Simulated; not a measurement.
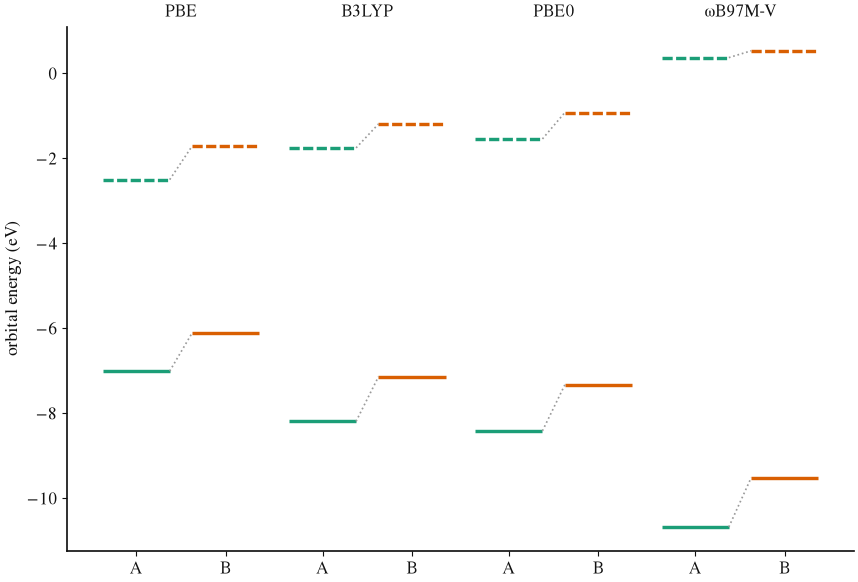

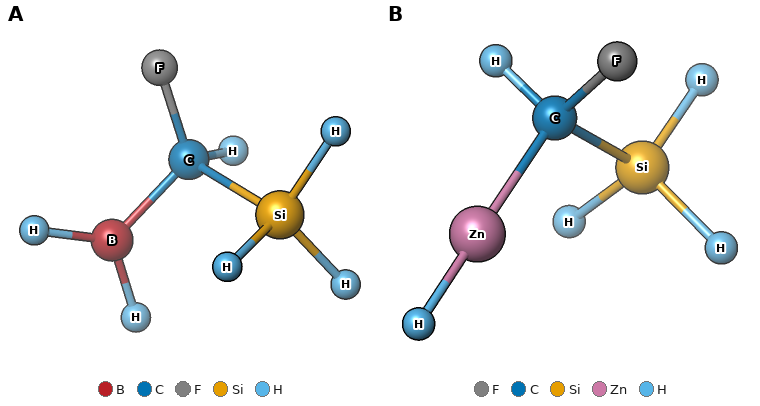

One change: A, CH₆BFSi (SMILES B[C@@H](F)[SiH3]), becomes B, CH₅FSiZn (SMILES F[C@@H]([SiH3])[ZnH]). BH₂ on C is replaced by ZnH. HOMO (solid) and LUMO (dashed) computed in def2-TZVPP at PBE0-D4/def2-TZVP geometries, both minima by their frequencies, gas phase. Empty levels above zero depend strongly on the basis.

### What does the change do to HOMO and LUMO?

PBE: the HOMO rises by 0.90 eV, the LUMO rises by 0.79 eV, and the separation goes from 4.51 to 4.40 eV. B3LYP: the HOMO rises by 1.05 eV, the LUMO rises by 0.56 eV, and the separation goes from 6.44 to 5.95 eV. PBE0: the HOMO rises by 1.08 eV, the LUMO rises by 0.62 eV, and the separation goes from 6.87 to 6.41 eV. ωB97M-V: the HOMO rises by 1.16 eV, the LUMO rises by 0.16 eV, and the separation goes from 11.05 to 10.05 eV.

### Do the functionals agree on the effect?

They agree on the direction for both levels; the HOMO shift lies between 0.90 and 1.16 eV and the LUMO shift between 0.16 and 0.79 eV, while the separations themselves differ by up to 6.5 eV between functionals.
